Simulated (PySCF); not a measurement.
# C₈H₈N+: runs on many settings

Which settings matter for C₈H₈N+ (`C[c+]1cc1-n1cccc1`)?

The runs use PySCF 2.14.0, with density-fitted response routines of our own; the level of theory stands in each step. All values are computed, except where a source is named. Atoms count from 0, in the outputs and in this text.

### Step 1. The molecule as given

17 atoms, charge 1, multiplicity 1; geometry from: GFN2-xTB.

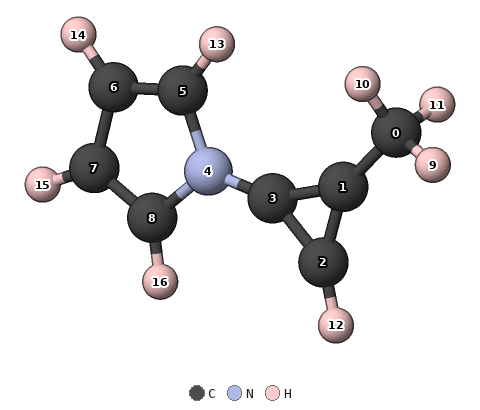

The starting geometry (carbon dark grey, nitrogen light blue, hydrogen pink), atoms numbered.

### Step 2. Nuclear shieldings: PBE0/pcSseg-1

The job: settings as JSON, then the geometry in Å.

```
{"job": {"kind": "nmr", "xc": "PBE0", "basis": "pcSseg-1"}, "charge": 1, "multiplicity": 1}
C      2.960628     0.702807     0.496256
C      1.933334    -0.207655     0.056480
C      1.552081    -1.378173    -0.530117
C      0.554632    -0.506535    -0.076187
N     -0.698289    -0.217641     0.092184
C     -1.206365     0.947548     0.690036
C     -2.549428     0.870683     0.677817
C     -2.917993    -0.376275     0.054518
C     -1.787564    -1.018080    -0.291569
H      3.909683     0.187159     0.633669
H      2.667109     1.218762     1.410067
H      3.104082     1.466960    -0.273570
H      1.803154    -2.301616    -0.998529
H     -0.544755     1.706464     1.054969
H     -3.238274     1.597935     1.058260
H     -3.921963    -0.717889    -0.099852
H     -1.627070    -1.962424    -0.771066
```

Method: GIAO PBE0/pcSseg-1 NMR shielding, non-relativistic, gas phase.

On the command line:

```bash
OMP_NUM_THREADS=1 python probes_run.py task.json out
```

The driver reads the jobs from task.json and runs them one after another.

The program printed:

```text
coarse grid: 14712 points
cycle   1  E = -363.4739711745  dE =  2.206e+00  |g| = 4.918e-01  |ddm| = 3.941e+00
cycle   2  E = -363.3445760753  dE =  1.294e-01  |g| = 8.579e-01  |ddm| = 1.448e+00
cycle   3  E = -363.5399733383  dE = -1.954e-01  |g| = 9.959e-02  |ddm| = 8.957e-01
cycle   4  E = -363.5418229927  dE = -1.850e-03  |g| = 4.960e-02  |ddm| = 1.138e-01
cycle   5  E = -363.5424049930  dE = -5.820e-04  |g| = 9.258e-03  |ddm| = 4.498e-02
cycle   6  E = -363.5424228618  dE = -1.787e-05  |g| = 3.562e-03  |ddm| = 9.868e-03
cycle   7  E = -363.5424254643  dE = -2.603e-06  |g| = 6.034e-04  |ddm| = 2.634e-03
final grid: 143632 points
cycle   8  E = -363.5947603840  dE = -3.944e-05  |g| = 6.701e-03  |ddm| = 4.190e-02
cycle   9  E = -363.5947612132  dE = -8.291e-07  |g| = 6.707e-03  |ddm| = 1.191e-02
cycle  10  E = -363.5947720651  dE = -1.085e-05  |g| = 1.201e-03  |ddm| = 5.927e-03
cycle  11  E = -363.5947723931  dE = -3.280e-07  |g| = 2.547e-04  |ddm| = 1.179e-03
cycle  12  E = -363.5947724060  dE = -1.283e-08  |g| = 9.163e-05  |ddm| = 2.757e-04
cycle  13  E = -363.5947724078  dE = -1.802e-09  |g| = 2.754e-05  |ddm| = 1.077e-04
cycle  14  E = -363.5947724079  dE = -1.722e-10  |g| = 1.064e-05  |ddm| = 3.489e-05
converged SCF energy = -363.5947724079

GIAO shielding tensors (ppm)
atom      isotropic    diamagn.    paramagn.     s11        s22        s33       span
  0 C      173.786     249.059     -75.273    151.551    181.491    188.316     36.765
  1 C       20.837     263.051    -242.214   -128.585     10.291    180.804    309.389
  2 C       40.657     256.454    -215.797    -78.438     11.613    188.797    267.235
  3 C       31.233     246.910    -215.678    -49.753    -29.043    172.494    222.248
  4 N       71.426     332.721    -261.295      4.934     28.174    181.170    176.236
  5 C       57.019     252.778    -195.759    -30.185     78.756    122.486    152.671
  6 C       51.874     257.753    -205.879    -42.301     40.794    157.130    199.432
  7 C       51.937     258.126    -206.189    -42.780     40.545    158.046    200.826
  8 C       56.250     250.243    -193.992    -30.697     77.088    122.360    153.057
  9 H       28.068      23.279       4.788     23.246     26.313     34.645     11.399
 10 H       28.270      28.753      -0.483     23.285     27.298     34.227     10.942
 11 H       28.586      26.725       1.861     24.811     25.524     35.422     10.612
 12 H       22.927      33.243     -10.316     21.803     22.616     24.364      2.561
 13 H       24.396      32.219      -7.823     20.825     25.232     27.131      6.306
 14 H       24.136      30.685      -6.549     21.980     24.202     26.228      4.248
 15 H       24.114      30.068      -5.953     21.977     24.275     26.091      4.114
 16 H       24.324      30.008      -5.685     20.875     25.686     26.410      5.535
```

Run time: 31 s. Hardware: 1 thread of Arm Neoverse V1, shared host; peak memory 0.88 GiB.

The references, computed at this level on geometries of the same kind, shield at (ppm): 1H TMS 31.72, 13C TMS 186.9, 15N NH3 267.7. Their shielding less the atom's gives the shift. The references are single molecules in the gas phase, so shifts against H2O, NH3, PH3, H3PO4 or CFCl3 are not on the usual liquid scales and can be off by tens of ppm. Atoms listed in one row are averaged.

```csv
atoms,σ (ppm),δ (ppm)
C1,20.8,166.1
C3,31.2,155.7
C2,40.7,146.3
"C6, C7",51.9,135.0
"C5, C8",56.6,130.3
C0,173.8,13.1
H12,22.93,8.79
"H14, H15",24.13,7.59
"H13, H16",24.36,7.36
"H9, H10, H11",28.31,3.41
N4,71.4,196.3
```

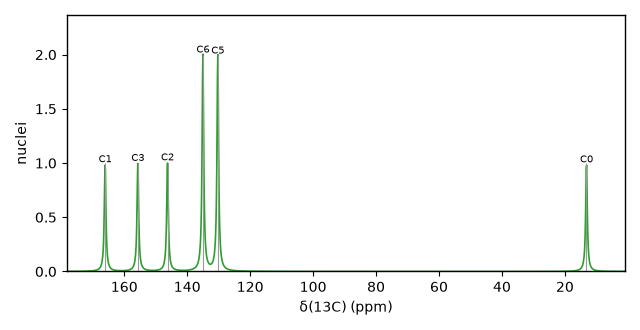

13C lines at the computed shifts, without couplings. Lines are broadened to a width of 0.61 ppm (Lorentzian).

The run also stored atomic charges by several schemes (e):

```csv
atoms,Mulliken,IAO,Hirshfeld,ESP fit
C0,-0.16,-0.46,-0.07,-0.55
C1,0.01,0.16,0.13,0.32
C2,0.05,-0.04,0.08,-0.13
C3,0.36,0.22,0.15,0.08
N4,-0.64,-0.04,0.03,0.33
"C5, C8",0.17,-0.10,0.00,-0.33
"C6, C7",-0.11,-0.14,-0.02,-0.09
```

Hirshfeld charges:

C0 -0.07; C1 0.13; C2 0.08; C3 0.15; N4 0.03; C5 0.00; C6 -0.02; C7 -0.02; C8 0.00; H9 0.09; H10 0.09; H11 0.10; H12 0.14; H13 0.08; H14 0.09; H15 0.09; H16 0.08

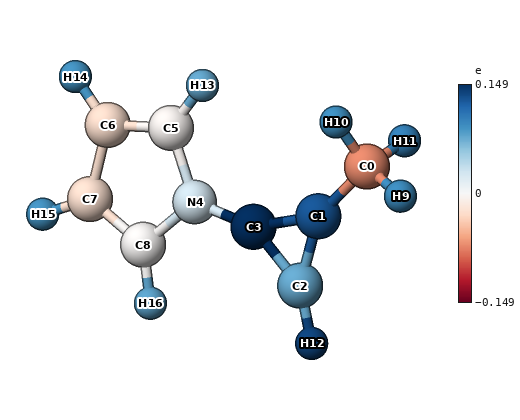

Hirshfeld charges, as colours on the atoms.

Mayer bond orders: C0–C1 1.16, C1–C2 1.25, C2–C3 1.16, C3–N4 1.27, N4–C5 0.96, C5–C6 1.65, C6–C7 1.22, C7–C8 1.66, C3–C1 1.06, C8–N4 0.96.

Ring of atoms C1, C2, C3: NICS(0) -26.3, NICS(1) -11.5, NICS(1)zz -18.0 ppm (means of both faces).

In rings of three or four atoms NICS is ruled by the nearby σ bonds, so it says little on aromaticity.

Ring of atoms N4, C5, C6, C7, C8: NICS(0) -7.4, NICS(1) -7.4, NICS(1)zz -17.3 ppm (means of both faces).

### Step 3. Excited states and response: PBE0/def2-SVPD

Same as in step 2 but for these lines:

```diff
@@ -1,2 +1,2 @@
-{"job": {"kind": "nmr", "xc": "PBE0", "basis": "pcSseg-1"}, "charge": 1, "multiplicity": 1}
+{"job": {"kind": "uv", "xc": "PBE0", "basis": "def2-SVPD", "nstates": 6, "ntriplets": 2}, "charge": 1, "multiplicity": 1}
 C      2.960628     0.702807     0.496256
```

Level: TDDFT PBE0/def2-SVPD, vertical, gas phase, core orbitals frozen in the response.

The program printed:

```text
coarse grid: 14712 points
cycle   1  E = -363.2801523944  dE =  2.116e+00  |g| = 4.842e-01  |ddm| = 1.198e+01
cycle   2  E = -363.1460953639  dE =  1.341e-01  |g| = 8.558e-01  |ddm| = 3.250e+00
cycle   3  E = -363.3458322716  dE = -1.997e-01  |g| = 9.529e-02  |ddm| = 1.854e+00
cycle   4  E = -363.3475050878  dE = -1.673e-03  |g| = 5.032e-02  |ddm| = 2.985e-01
cycle   5  E = -363.3481200518  dE = -6.150e-04  |g| = 9.088e-03  |ddm| = 1.190e-01
cycle   6  E = -363.3481378843  dE = -1.783e-05  |g| = 3.453e-03  |ddm| = 2.678e-02
cycle   7  E = -363.3481403775  dE = -2.493e-06  |g| = 5.647e-04  |ddm| = 6.797e-03
final grid: 143632 points
cycle   8  E = -363.3996676057  dE = -3.725e-05  |g| = 6.466e-03  |ddm| = 2.192e-01
cycle   9  E = -363.3996677211  dE = -1.154e-07  |g| = 6.700e-03  |ddm| = 3.814e-02
cycle  10  E = -363.3996788060  dE = -1.108e-05  |g| = 1.229e-03  |ddm| = 1.747e-02
cycle  11  E = -363.3996791615  dE = -3.555e-07  |g| = 2.255e-04  |ddm| = 2.770e-03
cycle  12  E = -363.3996791711  dE = -9.644e-09  |g| = 9.364e-05  |ddm| = 6.091e-04
cycle  13  E = -363.3996791731  dE = -1.946e-09  |g| = 2.859e-05  |ddm| = 2.635e-04
cycle  14  E = -363.3996791733  dE = -1.901e-10  |g| = 1.169e-05  |ddm| = 8.690e-05
converged SCF energy = -363.3996791733

Static polarisability (au): isotropic 92.531, principal 52.637 89.346 135.609

Singlet excitations
state   eV       nm        f      main configurations
  1   3.9531    313.6   0.00605   H->L 0.84, H->L+1 0.15
  2   4.1664    297.6   0.00377   H->L+1 0.84, H->L 0.15
  3   5.4273    228.4   0.02633   H-1->L 0.80, H-1->L+1 0.19
  4   5.7186    216.8   0.49962   H-1->L+1 0.75, H-1->L 0.17
  5   6.5667    188.8   0.00026   H->L+2 0.96
  6   6.9711    177.9   0.00058   H-2->L 0.70, H-2->L+1 0.23

Triplet excitations (Tamm-Dancoff, eV): 2.9599 4.0928
```

It took 46 s on 1 thread of Arm Neoverse V1, shared host; peak memory 0.97 GiB.

The orbitals next to the gap, with their largest atomic shares:

```csv
orbital,eV,atoms
HOMO−3,-15.12,"C6 29 %, C7 28 %, C8 10 %"
HOMO−2,-14.79,"C3 20 %, C1 16 %, C0 12 %"
HOMO−1,-12.30,"C6 22 %, C7 22 %, N4 20 %"
HOMO,-11.02,"C8 28 %, C5 28 %, C7 15 %"
LUMO,-6.07,"C2 42 %, C1 16 %, C3 15 %"
LUMO+1,-5.90,"C1 30 %, C3 21 %, C0 7 %"
LUMO+2,-3.45,"C0 18 %, C1 17 %, C3 16 %"
```

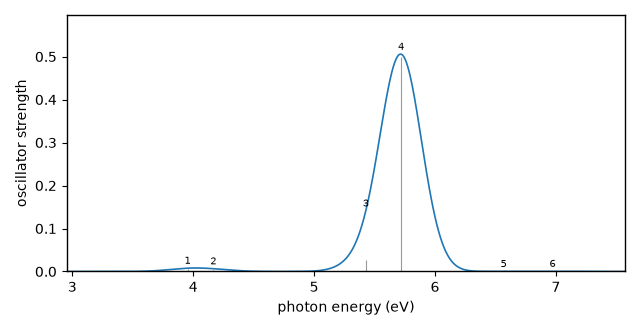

Absorption spectrum from the 6 singlet states computed; above the last one it falls off for lack of states. Lines are broadened to a width of 0.40 eV (Gaussian).

Ground-state properties from the same run:

```csv
property,computed
polarisability (Å³),13.71
HOMO–LUMO gap (eV),4.94
−ε(HOMO) (eV),11.02
```

[end of part 1 of 2]
